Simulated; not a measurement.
# How the lattice of BeH₂ takes up heat

BeH₂, trigonal, space group P3̄m1 (No. 164), a = 2.289 Å and c = 3.917 Å. The phonons behind the curve were computed with LDA by density-functional perturbation theory on 6 × 6 × 4 wavevectors (a plane-wave cutoff of 420 eV and 12 × 12 × 8 k-points), at the computed lattice constants.

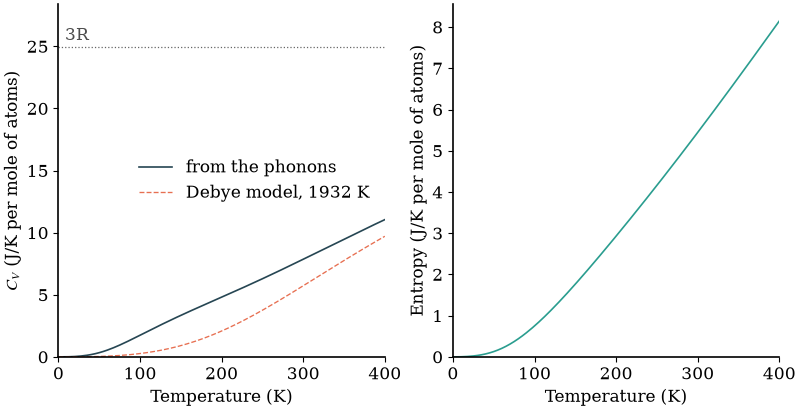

At 300 K the heat capacity is 7.9 J/K per mole of atoms, 32 % of the classical 3R = 24.9. The highest phonon frequency is 1453 cm⁻¹, which corresponds to 2091 K: far below that temperature the stiffest modes are hardly excited. The dashed line is a Debye model with 1932 K, taken from the second moment of the spectrum. It departs most near 200 K, where it is 2.7 J/K lower than the sum over the computed modes. The vibrational entropy at 300 K is 5.4 J/K per mole of atoms. The calculation is harmonic and at constant volume, so a measured heat capacity at constant pressure lies somewhat higher at high temperature.

The structure was drawn up for calculations; no measured crystal of this kind stands behind it.

Measured cost: 77 s on 8 threads of Arm Neoverse V1, shared host (DFPT phonons, LDA, BeH2, 3 atoms, k-mesh 12×12×8, cutoff 420 eV, q-mesh 6×6×4).
